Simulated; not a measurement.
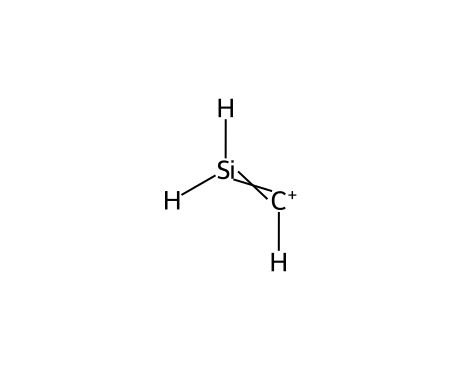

State: charge +1, singlet. The computed structure is the end point of a PBE0-D4/def2-TZVP optimisation. No frequency run is at hand to confirm it as a minimum. Properties computed with RKS PBE0-D4/def2-TZVPP.

Question: Estimate the HOMO energy (Kohn–Sham orbital).

Answer: −14.14 eV.

Question: Give the LUMO energy (Kohn–Sham orbital) at this level.

Answer: −11.07 eV.

Run time: the PBE0-D4/def2-TZVPP run behind this (5 atoms in its input) needed 0.75 s on 2 threads of Arm Neoverse V2. The host was shared, and the program was a development build.
